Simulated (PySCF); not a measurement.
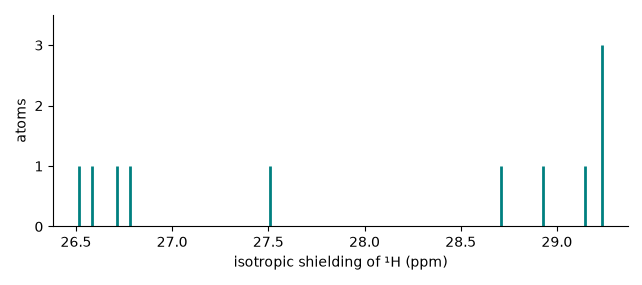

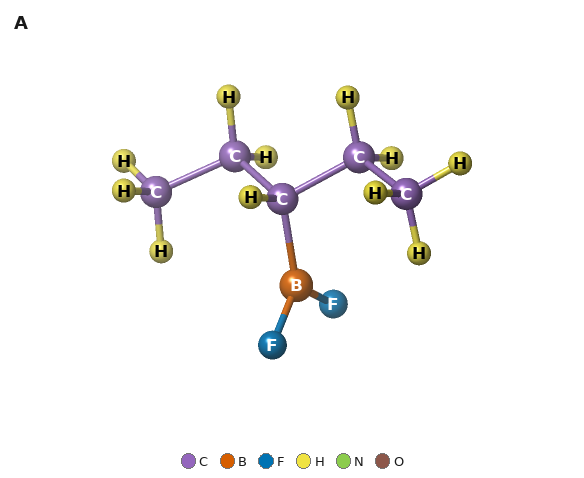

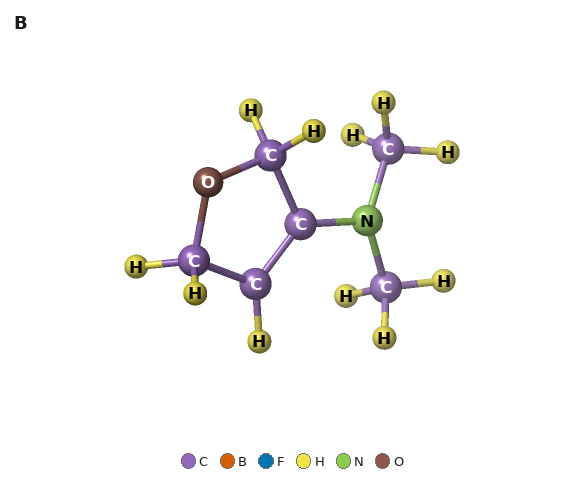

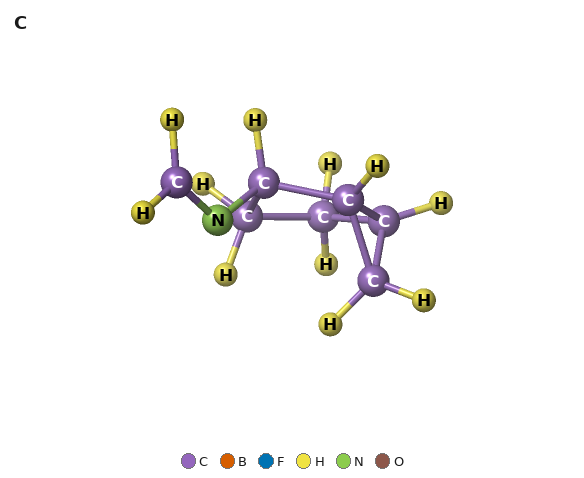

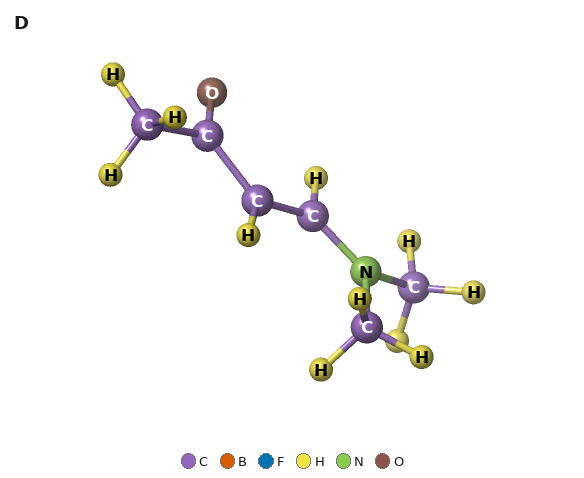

The sticks are computed shieldings of one of the molecules, for one fixed geometry (GFN2-xTB) with near-equal lines merged to their mean. Low shielding means a high chemical shift. Method: GIAO PBE0/pcSseg-1 NMR shielding, non-relativistic, gas phase (PySCF 2.14.0).

Match the spectrum to a structure.

B, `CN(C)C1=CCOC1`. Its 11 H atoms give lines at 26.52, 26.58, 26.71, 26.78, 27.51, 28.71, 28.93, 29.15, 29.23 (3 atoms) ppm.

The geometry is semi-empirical. Around B such bond lengths and angles can be off by a tenth of an ångström or more and by several degrees, and values that hang on the shape move with them.

Run times: 4 timed runs behind this (PBE0/pcSseg-1 NMR shielding; inputs of 19 atoms) needed 27 to 47 s of wall time each, on one thread (processor not recorded).
